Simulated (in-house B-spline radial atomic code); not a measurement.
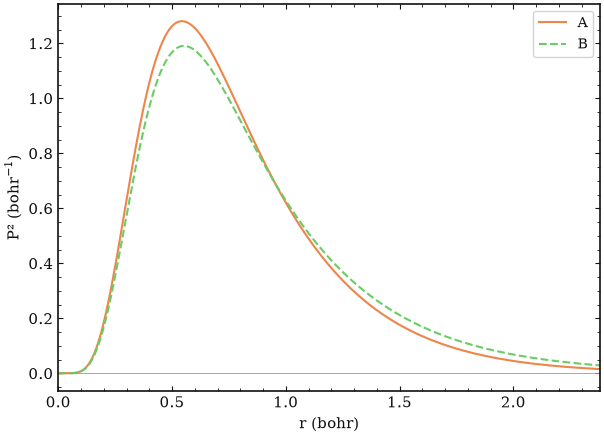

The Tb³⁺ ion was computed in two configurations: [Kr] 4d9 4f8 5s2 5p6 6d1 (high spin); [Xe] 4f8 (high spin). All numbers are computed, not measured: scalar-relativistic (spin-free one-electron X2C) PBE, spin-polarised, spherical fractional occupations, Fermi nucleus, basis-set limit (an in-house B-spline radial code). Radial functions and radii carry no picture-change correction.

The plot shows P² of the 4f down orbital in both runs.

**Assign A and B.**

A is [Kr] 4d9 4f8 5s2 5p6 6d1 (high spin) (⟨r⟩ = 0.793 bohr, eigenvalue −45.0 eV); B is [Xe] 4f8 (high spin) (⟨r⟩ = 0.851 bohr, eigenvalue −31.3 eV). The orbital is smaller where the other electrons screen the nucleus less.

Run times: of two timed runs behind this, the shorter took 0.38 s of wall time and the longer 0.46 s, on one thread (processor not recorded).
